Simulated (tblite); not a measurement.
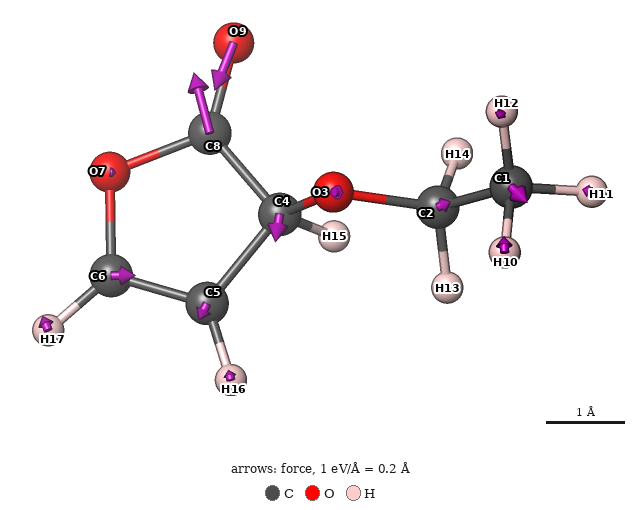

Starting geometry of C₆H₈O₃ with the computed forces as purple arrows. Style: ball-and-stick. Shown at a tilt.

Level of theory: GFN2-xTB geometry optimisation, gas phase (tblite). 

Question: Is this structure relaxed? If not, where do the atoms go?

Answer: It isn't relaxed: the largest force vector, on C8, is 4.27 eV/Å. The final displacements have little in common with the starting forces (cosine between the two patterns 0.12). The energy falls by 18.6 kcal/mol in 129 geometry steps. H13 moves most after the best rigid fit: 1.03 Å. Largest moves by element: H 1.03 Å, O 0.67 Å, C 0.49 Å. Near-neighbour distances that change, for instance: C4–C8 1.461 → 1.544 Å, C8–O9 1.239 → 1.194 Å, C1–H10 1.126 → 1.087 Å, O7–C8 1.394 → 1.354 Å. Among the angles between lasting bonds that change: O7–C6–H17 129.2° → 114.9°, C2–O3–C4 103.4° → 114.6°, C5–C6–H17 120.7° → 131.3°. Among other motions, torsion angles change about O3–C4 by about 50°.

Cost: the GFN2-xTB geometry optimisation behind this (17 atoms in its input) took 0.61 s of wall time on one thread of Intel Xeon 6975P-C, with a peak memory of 0.18 GiB. The host was shared with other jobs.
